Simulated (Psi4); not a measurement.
## Single-point calculation, with input and output: BH2O

- system: BH2O, multiplicity 2
- method: PBE/6-31G**, UKS (Psi4 1.11)

The geometry comes from this level: PBE0-D4/def2-TZVP.

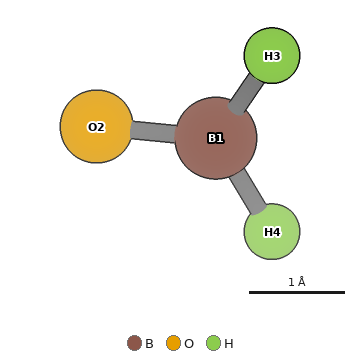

**Figure 1.** The input geometry (ball-and-stick view, seen at a tilt; atoms are numbered from 1 in the order of the input).

The input (bh2o.py)
```python
import psi4

psi4.set_memory('1600 MB')
psi4.set_num_threads(1)
psi4.core.set_output_file('psi4.out', False)

m = psi4.geometry("""
0 2
B     -0.001100    -0.010300    -0.015100
O      1.025300    -0.340800     0.676900
H     -1.052600    -0.587700     0.151600
H      0.083900     0.878500    -0.833600
symmetry c1
no_reorient
no_com
""")

psi4.set_options({
    'basis': '6-31G**',
    'reference': 'uks',
    'puream': True,
    'e_convergence': 1e-09,
    'd_convergence': 1e-08,
    'scf_type': 'pk',
    'dft_radial_points': 99,
    'dft_spherical_points': 590,
    'maxiter': 200,
})

e = psi4.energy("pbe")
print(f'total energy {e:.8f} hartree = {e * 27.211386:.5f} eV')
```

Run as:
```bash
python bh2o.py
```

Output
```
=> Loading Basis Set <=

    Name: 6-31G**
    Role: ORBITAL
    Keyword: BASIS

         ---------------------------------------------------------
                                   SCF
                              UKS Reference
                        1 Threads,   1525 MiB Core
         ---------------------------------------------------------

  ==> Geometry <==

    Molecular point group: c1
    Full point group: C1

    Geometry (in Angstrom), charge = 0, multiplicity = 2:

       Center              X                  Y                   Z               Mass
    ------------   -----------------  -----------------  -----------------  -----------------
         B           -0.001100000000    -0.010300000000    -0.015100000000    11.009305360000
         O            1.025300000000    -0.340800000000     0.676900000000    15.994914619570
         H           -1.052600000000    -0.587700000000     0.151600000000     1.007825032230
         H            0.083900000000     0.878500000000    -0.833600000000     1.007825032230

  Running in c1 symmetry.

  Rotational constants: A =      7.56697  B =      0.63009  C =      0.58183 [cm^-1]
  Rotational constants: A = 226851.98950  B =  18889.47590  C =  17442.94168 [MHz]
  Nuclear repulsion =   25.066185915136668

  Charge       = 0
  Multiplicity = 2
  Electrons    = 15
  Nalpha       = 8
  Nbeta        = 7

  ==> Algorithm <==

  SCF Algorithm Type is PK.
  DIIS enabled.
  MOM disabled.
  Fractional occupation disabled.
  Guess Type is SAD.
  Energy threshold   = 1.00e-09
  Density threshold  = 1.00e-08
  Integral threshold = 1.00e-12

  ==> Primary Basis <==

  Basis Set: 6-31G**
    Blend: 6-31G**
    Number of shells: 18
    Number of basis functions: 38
    Number of Cartesian functions: 40
    Spherical Harmonics?: true
    Max angular momentum: 2

  ==> DFT Potential <==

   => LibXC <=

    Version 7.1.2

   => Composite Functional: PBE <=

    PBE GGA Exchange-Correlation Functional

    Deriv               =              1
    GGA                 =           TRUE
    Meta                =          FALSE

    Exchange Hybrid     =          FALSE
    MP2 Hybrid          =          FALSE

   => Exchange Functionals <=

    1.0000     XC_GGA_X_PBE

   => Correlation Functionals <=

    1.0000     XC_GGA_C_PBE

   => LibXC Density Thresholds  <==

    XC_GGA_C_PBE:  1.00E-12
    XC_GGA_X_PBE:  1.00E-15

   => Molecular Quadrature <=

    Radial Scheme          =       TREUTLER
    Pruning Scheme         =           NONE
    Nuclear Scheme         =       TREUTLER

    Blocking Scheme        =         OCTREE
    BS radius alpha        =              1
    Pruning alpha          =              1
    Radial Points          =             99
    Spherical Points       =            590
    Total Points           =         223067
    Total Blocks           =           1669
    Max Points             =            256
    Max Functions          =             38
    Weights Tolerance      =       1.00E-15

  ==> Integral Setup <==

  Using in-core PK algorithm.
   Calculation information:
      Number of atoms:                   4
      Number of AO shells:              18
      Number of primitives:             40
      Number of atomic orbitals:        40
      Number of basis functions:        38

      Integral cutoff                 1.00e-12
      Number of threads:                 1

  Performing in-core PK
  Using 549822 doubles for integral storage.
  We computed 14703 shell quartets total.
  Whereas there are 14706 unique shell quartets.

  ==> DiskJK: Disk-Based J/K Matrices <==

    J tasked:                  Yes
    K tasked:                   No
    wK tasked:                  No
    Memory [MiB]:              908
    Schwarz Cutoff:          1E-12

  Cached 100.0% of DFT collocation blocks in 0.230 [GiB].

  Minimum eigenvalue in the overlap matrix is 2.1673280656E-02.
  Reciprocal condition number of the overlap matrix is 5.6529993565E-03.
    Using symmetric orthogonalization.

  ==> Pre-Iterations <==

  SCF Guess: Superposition of Atomic Densities via on-the-fly atomic UHF (no occupation information).

   -------------------------
    Irrep   Nso     Nmo
   -------------------------
     A         38      38
   -------------------------
    Total      38      38
   -------------------------

  ==> Iterations <==

                        Total Energy        Delta E     RMS |[F,P]|

   @UKS iter SAD:  -100.62914762750501   -1.00629e+02   0.00000e+00
   @UKS iter   1:  -100.98693320793238   -3.57786e-01   1.37528e-02 ADIIS/DIIS
   @UKS iter   2:  -100.28419432961469    7.02739e-01   3.37653e-02 ADIIS/DIIS
   @UKS iter   3:  -101.10496977128179   -8.20775e-01   3.36697e-03 ADIIS/DIIS
   @UKS iter   4:  -101.11409340634677   -9.12364e-03   1.65181e-03 ADIIS/DIIS
   @UKS iter   5:  -101.11588964934481   -1.79624e-03   4.46536e-04 ADIIS/DIIS
   @UKS iter   6:  -101.11604795103281   -1.58302e-04   4.26123e-05 DIIS
   @UKS iter   7:  -101.11605091389525   -2.96286e-06   1.48722e-05 DIIS
   @UKS iter   8:  -101.11605116496573   -2.51070e-07   1.50558e-06 DIIS
   @UKS iter   9:  -101.11605116937260   -4.40687e-09   2.43746e-07 DIIS
   @UKS iter  10:  -101.11605116946095   -8.83489e-11   1.02155e-07 DIIS
   @UKS iter  11:  -101.11605116946973   -8.78231e-12   1.12116e-08 DIIS
   @UKS iter  12:  -101.11605116946987   -1.42109e-13   5.28950e-09 DIIS
  Energy and wave function converged.

  ==> Post-Iterations <==

   Electrons on quadrature grid:
      Nalpha   =    7.9999999850 ; deviation = -1.503e-08
      Nbeta    =    6.9999999705 ; deviation = -2.949e-08
      Ntotal   =   14.9999999555 ; deviation = -4.452e-08

   @Spin Contamination Metric:   4.558214882E-03
   @S^2 Expected:                7.500000000E-01
   @S^2 Observed:                7.545582149E-01
   @S   Expected:                5.000000000E-01
   @S   Observed:                5.000000000E-01

    Orbital Energies [Eh]
    ---------------------

    Alpha Occupied:

       1A    -18.821103     2A     -6.525102     3A     -0.923158
       4A     -0.455501     5A     -0.401007     6A     -0.360986
       7A     -0.327439     8A     -0.269298

    Alpha Virtual:

       9A     -0.036489    10A      0.112709    11A      0.136851
      12A      0.204612    13A      0.358854    14A      0.388532
      15A      0.400927    16A      0.604889    17A      0.789482
      18A      0.791892    19A      0.840013    20A      0.888073
      21A      0.995062    22A      1.063175    23A      1.210932
      24A      1.356373    25A      1.436244    26A      1.489697
      27A      1.694037    28A      1.696344    29A      1.789331
      30A      1.860632    31A      2.084596    32A      2.297758
      33A      2.306245    34A      2.476250    35A      2.523569
      36A      2.782880    37A      3.018616    38A      3.165632

    Beta Occupied:

       1A    -18.804537     2A     -6.526171     3A     -0.887122
       4A     -0.439049     5A     -0.361134     6A     -0.343564
       7A     -0.312794

    Beta Virtual:

       8A     -0.205630     9A     -0.034326    10A      0.124885
      11A      0.144565    12A      0.224274    13A      0.366945
      14A      0.385770    15A      0.406428    16A      0.609613
      17A      0.808002    18A      0.811586    19A      0.854927
      20A      0.901553    21A      1.049380    22A      1.069053
      23A      1.210618    24A      1.377793    25A      1.453059
      26A      1.516205    27A      1.708888    28A      1.737836
      29A      1.830186    30A      1.897981    31A      2.112967
      32A      2.316396    33A      2.327618    34A      2.505991
      35A      2.557391    36A      2.800239    37A      3.045165
      38A      3.194180

    Final Occupation by Irrep:
              A
    DOCC [     7 ]
    SOCC [     1 ]
    NA   [     8 ]
    NB   [     7 ]

  @UKS Final Energy:  -101.11605116946987

   => Energetics <=

    Nuclear Repulsion Energy =             25.0661859151366677
    One-Electron Energy =                -187.1589120449033032
    Two-Electron Energy =                  74.1829174653709913
    DFT Exchange-Correlation Energy =     -13.2062425050742149
    Empirical Dispersion Energy =           0.0000000000000000
    VV10 Nonlocal Energy =                  0.0000000000000000
    Total Energy =                       -101.1160511694698698

  UHF NO Occupations:
  HONO-2 :    6  A 1.9992596
  HONO-1 :    7  A 1.9991231
  HONO-0 :    8  A 1.0000000
  LUNO+0 :    9  A 0.0008769
  LUNO+1 :   10  A 0.0007404
  LUNO+2 :   11  A 0.0003940
  LUNO+3 :   12  A 0.0002117

Computation Completed

Properties will be evaluated at   0.000000,   0.000000,   0.000000 [a0]

Properties computed using the SCF density matrix

 Multipole Moments:

 ------------------------------------------------------------------------------------
     Multipole            Electronic (a.u.)      Nuclear  (a.u.)        Total (a.u.)
 ------------------------------------------------------------------------------------

 L = 1.  Multiply by 2.5417464519 to convert [e a0] to [Debye]
 Dipole X            :        -14.0959433           13.6593184           -0.4366250
 Dipole Y            :          4.8405275           -4.6999378            0.1405897
 Dipole Z            :         -9.0961469            8.8017774           -0.2943696
 Magnitude           :                                                    0.5450323

 ------------------------------------------------------------------------------------

	total time  =          6 seconds =       0.10 minutes
```

Standard output
```
total energy -101.11605117 hartree = -2751.50790 eV
```

Key numbers

| quantity | value |
| --- | --- |
| outcome | converged |
| total energy | −101.116051 hartree |
| basis functions | 38 |
| ⟨S²⟩ | 0.755 |
| dipole moment | 1.39 D |
| hardware | 1 thread of Intel Xeon (Sapphire Rapids), 16 GiB of memory available, shared host |
| wall time | 6.9 s |
| peak memory | 0.45 GiB |
